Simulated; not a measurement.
# ReHg3Ru: what a guessed cell relaxes into

The task: take a trial cell of ReHg3Ru to zero force and stress.

Method: DFT PBE, scalar-relativistic, plane waves, PAW.

### Step 1. The structure to begin with

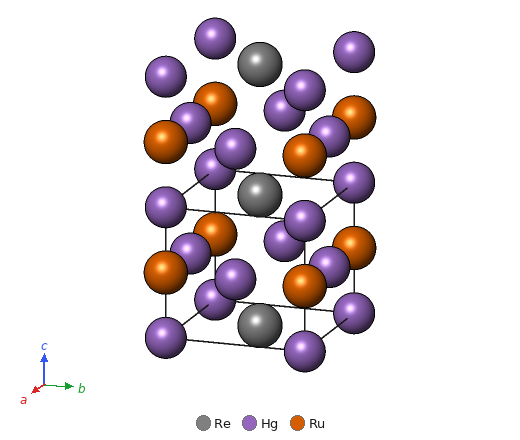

Start, viewed slightly off an axis; rhenium grey, mercury purple, ruthenium orange. 1×1×2 cells are drawn. Atoms on the faces are drawn again on the opposite ones.

As a file:

```
CELL_PARAMETERS angstrom
5.23491 0.00000 0.00000
0.00000 5.23491 0.00000
0.00000 0.00000 4.82001
ATOMIC_POSITIONS crystal
Re 0.50000 0.50000 0.00000
Hg 0.00000 0.00000 0.00000
Hg 0.50000 0.00000 0.50000
Hg 0.00000 0.50000 0.50000
Ru 0.00000 0.00000 0.50000
```

A structure generator made this guess: random cell by space group and Wyckoff sites (P4/mmm, No. 123). Its size is a rough estimate.

### Step 2. Probe: one point on a coarse mesh

File input.yaml:

```yaml
crystal:
  lattice:
    - [5.23491354, 0.0, 0.0]
    - [0.0, 5.23491354, 0.0]
    - [0.0, 0.0, 4.82000518]
  atoms:
    - { symbol: Re, position: [0.5, 0.5, 0.0] }
    - { symbol: Hg, position: [0.0, 0.0, 0.0] }
    - { symbol: Hg, position: [0.5, 0.0, 0.5] }
    - { symbol: Hg, position: [0.0, 0.5, 0.5] }
    - { symbol: Ru, position: [0.0, 0.0, 0.5] }
basis:
  ecutwfc: 420
kpoints:
  mp_grid: { grid: [4, 4, 4] }
hamiltonian:
  xc: pbe
scf:
  occupations: { method: gaussian, width: 0.1 }
  lower_state_search: "off"
output:
  forces: true
  stress: true
  eigenvalues: true
```

Command:

```sh
$ dft run input.yaml --threads 1 --pin off --max-ram 2560MiB --backend cpu --events-out ev --progress --plain --runs-dir out
```

What it wrote (excerpt; [...] marks lines left out):

```text
[...]
SCF converged after 10 iterations
Free energy (F): -58176.209214 eV
[...]
E sigma→0 (E₀):  -58176.159107 eV
Entropy (-TS):   -0.100214 eV (-20.043 meV/atom)
Fermi energy:    11.598939 eV
[...]
--- Forces (eV/Å), atoms counted from 1 ---
  atom   1  Re     0.00000000     0.00000000     0.00000000
  atom   2  Hg     0.00000000     0.00000000     0.00000000
  atom   3  Hg     0.00000000    -0.00000000     0.00000000
  atom   4  Hg    -0.00000000     0.00000000     0.00000000
  atom   5  Ru     0.00000000     0.00000000     0.00000000
[...]
--- Stress (GPa, compression-positive) ---
       -4.725798       0.000000       0.000000
        0.000000      -4.725798       0.000000
        0.000000       0.000000       7.159819
  P = ⅓ Tr σ = -0.7639 GPa (-7.639 kbar)
--- Band table (eV; the first three rows and the last of 18) ---
[...]
```

It took 8.9 s on 1 thread of Arm Neoverse V1, shared host; peak memory 0.44 GiB.

From the probe: pressure -0.8 GPa, largest force 0.00 eV/Å, gap on this mesh none (metal). A guess like this is first relaxed loosely on the coarse mesh.

### Step 3. A loose first relaxation

input.yaml, as its differences from that of step 2:

```diff
@@ -24 +24,6 @@
   eigenvalues: true
+relax:
+  adjacent_minimum: "off"
+  f_tol: 0.04
+  max_steps: 70
+  cell: { stress_tol: 0.4 }
```

Command:

```sh
$ dft run input.yaml --threads 1 --pin off --max-ram 2560MiB --backend cpu --events-out ev --progress --plain --runs-dir out
```

What it wrote (excerpt; [...] marks lines left out):

```text
Warning: RAYON_NUM_THREADS=1 ignored (pool sized by the plan → 1); use --threads N
[...]
Pseudopotentials: kind: paw
Pseudopotential: Re, paw, valence charge 15, recommended cutoff 420 eV (normal), Re.paw
Pseudopotential: Hg, paw, valence charge 20, recommended cutoff 420 eV (normal), Hg.paw
Pseudopotential: Ru, paw, valence charge 16, recommended cutoff 420 eV (normal), Ru.paw
Functional definition: PBE
[...]
Crystal: 5 atoms, lattice volume = 132.089 Å³
Basis set: ecut = 420 eV, 2585 PW (Γ), exchange–correlation on 72×72×72 points (8 copies of the dense FFT grid, shifted against one another)
Bands: 55, of which v1, the nominal top of the filled ones, is band 46 counted from 1 (45 counted from 0)
Symmetry: 16 space group operations
Space group: P4/mmm (ITA 123), of the structure as read, at distance tolerance 5.1e-5 Å
k-points: 18 of 64
[...]
--- Stress (GPa, compression-positive) ---
       -0.313573       0.000000       0.000000
        0.000000      -0.313573       0.000000
        0.000000       0.000000      -0.109769
  P = ⅓ Tr σ = -0.2456 GPa (-2.456 kbar)
--- Band table (eV; the first three rows and the last of 18) ---
[...]
--- Relaxed structure (3 steps of the walk, 3 accepted, 1 SCFs on fresh bases) ---
  F+E_penalty+E_count = -58176.49188082 eV   max|allowed force component| = 1.026e-29 eV/Å   (the final SCF, on the basis selected at the relaxed cell)
  cell:  # Å, volume = 128.8547 Å³
    - [5.0532121047996545, -1.5837421504396516e-33, 0.0]
    - [-1.5837421504396516e-33, 5.0532121047996545, 0.0]
    - [0.0, 0.0, 5.046210375906589]
  atoms:
    - { symbol: Re, position: [0.5, 0.5, 0.0] }
    - { symbol: Hg, position: [5.377246815010285e-34, -1.1778580563867841e-34, 0.0] }
    - { symbol: Hg, position: [0.5, -8.099570529277598e-35, 0.49999999999999994] }
    - { symbol: Hg, position: [-2.147952643749852e-33, 0.5, 0.49999999999999994] }
    - { symbol: Ru, position: [5.360001455473143e-34, -1.1749838297972605e-34, 0.49999999999999994] }
```

Wall time 37 s (1 thread of Arm Neoverse V1, shared host); peak memory 0.45 GiB.

Step by step:

| step | energy from step 1 (eV/cell) | largest force component (eV/Å) | pressure (GPa) | volume (Å³) |
| --- | --- | --- | --- | --- |
| 1 | 0.0000 | 0.0000 | -0.76 | 132.09 |
| 2 | -0.2807 | 0.0000 | 0.75 | 126.86 |
| 3 | -0.2840 | 0.0000 | -0.25 | 128.85 |
| 4 | -0.2827 | 0.0000 | -0.25 | 128.85 |

Step 1 is the start. Step 4 repeats the geometry before it on a plane-wave basis chosen anew for that cell, so its energy need not be comparable with the rows above.

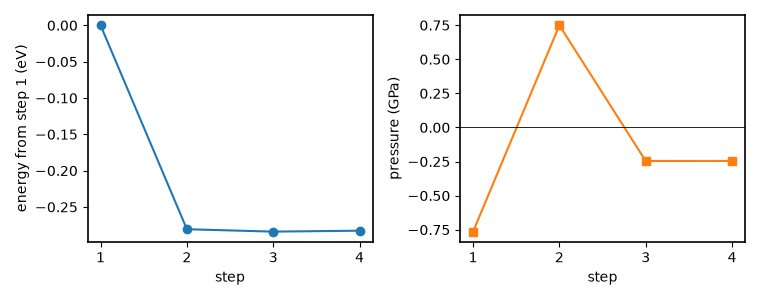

Energy and pressure along the relaxation.

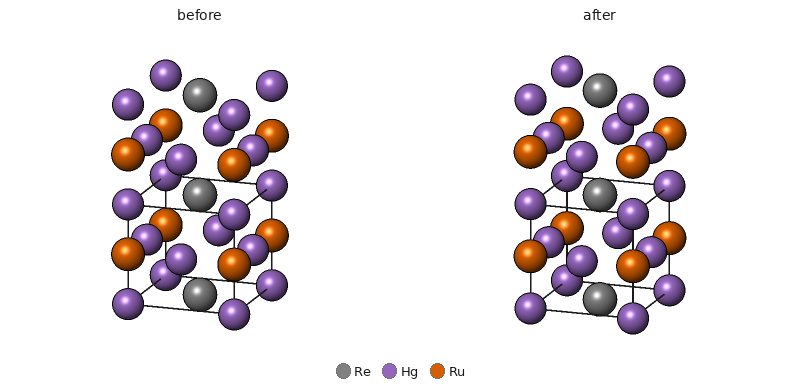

The structure before (left) and after (right) the relaxation, drawn at the same scale.

|  | before | after | change |
| --- | --- | --- | --- |
| a (Å) | 5.235 | 5.053 | -3.5 % |
| b (Å) | 5.235 | 5.053 | -3.5 % |
| c (Å) | 4.820 | 5.046 | +4.7 % |
| volume (Å³/atom) | 26.42 | 25.77 | -2.4 % |
| shortest distance (Å) | 2.410 | 2.523 | +4.7 % |
| space group (0.01 Å) | P4/mmm | Pm-3m | changed |

The run keeps the 16 symmetry operations of the start, so it could not have lowered the symmetry.

### Step 4. Spin check on a coarse mesh

File input.yaml:

```yaml
crystal:
  lattice:
    - [5.0508781952, 0.0, 0.0]
    - [0.0, 5.0508781952, 0.0]
    - [0.0, 0.0, 5.0508781952]
  atoms:
    - { symbol: Re, position: [0.5, 0.5, 0.5], spin: 1.0 }
    - { symbol: Hg, position: [0.0, 0.0, 0.5] }
    - { symbol: Hg, position: [0.5, 0.0, 0.0] }
    - { symbol: Hg, position: [0.0, 0.5, 0.0] }
    - { symbol: Ru, position: [0.0, 0.0, 0.0], spin: 1.0 }
basis:
  ecutwfc: 420
kpoints:
  mp_grid: { grid: [4, 4, 4] }
hamiltonian:
  xc: pbe
scf:
  occupations: { method: gaussian, width: 0.1 }
  lower_state_search: "off"
output:
  forces: true
  stress: true
  eigenvalues: true
  populations: true
magnetization:
  spin_polarized: true
```

Command:

```sh
$ dft run input.yaml --threads 1 --pin off --max-ram 2560MiB --backend cpu --events-out ev --progress --plain --runs-dir out
```

What it wrote (excerpt; [...] marks lines left out):

```text
[...]
SCF converged after 17 iterations
Magnetization: 5.4765 μB (48.2382 up, 42.7618 down)
Absolute magnetization: 5.9011 μB (∫|ρ↑−ρ↓|, with the PAW one-centre terms)
Spin contamination: 0.2227 ħ² per cell (⟨S²⟩ above its minimum at these occupations)
Per-site moments (μB) at R_I (Å): [(4.2377439817597855, 1.473247966893941), (0.02614239307914052, 1.04174362776), (0.026142393079140253, 1.04174362776), (0.0261423930791403, 1.04174362776), (0.8664946774464002, 1.04174362776)]
Free energy (F): -58178.275557 eV
[...]
E sigma→0 (E₀):  -58178.270460 eV
Entropy (-TS):   -0.010194 eV (-2.039 meV/atom)
Fermi energy:    12.368553 eV
[...]
--- Forces (eV/Å), atoms counted from 1 ---
  atom   1  Re     0.00000000     0.00000000    -0.00000000
  atom   2  Hg     0.00000000     0.00000000    -0.00000000
  atom   3  Hg     0.00000000    -0.00000000     0.00000000
  atom   4  Hg     0.00000000    -0.00000000     0.00000000
  atom   5  Ru    -0.00000000     0.00000000     0.00000000
[...]
--- Stress (GPa, compression-positive) ---
        4.215588       0.000000       0.000000
        0.000000       4.215588       0.000000
        0.000000       0.000000       4.215588
  P = ⅓ Tr σ = 4.2156 GPa (42.156 kbar)
--- Band table (eV; the first three rows and the last of 20) ---
[...]
--- Löwdin populations: 5 sites ---
  site symbol       q [e]    m [muB]
     0     Re     14.8960     4.6853
     1     Hg     19.3781     0.0250
     2     Hg     19.3781     0.0250
     3     Hg     19.3781     0.0250
     4     Ru     16.9368     0.9157
  spilling = 0.011350 (of n_electrons = 91.000000)
```

It took 18 s on 1 thread of Arm Neoverse V1, shared host; peak memory 0.46 GiB.

Per atom:

```csv
atom,moment in the atom's sphere (μB),Löwdin electrons
Re1,4.24,14.90
Hg2,0.03,19.38
Hg3,0.03,19.38
Hg4,0.03,19.38
Ru5,0.87,16.94
```

The Löwdin counts miss 1.03 of the 91 electrons, which the atomic orbitals do not span, so they are no charges.

The same cell is solved with trial moments on Re and Ru. The largest site moment that stays is 4.24 μB and the cell's total 5.48 μB. The workflow keeps spin only above 0.25 μB on a site, so spin is kept from here on.

(Part 1 of 2 ends here.)
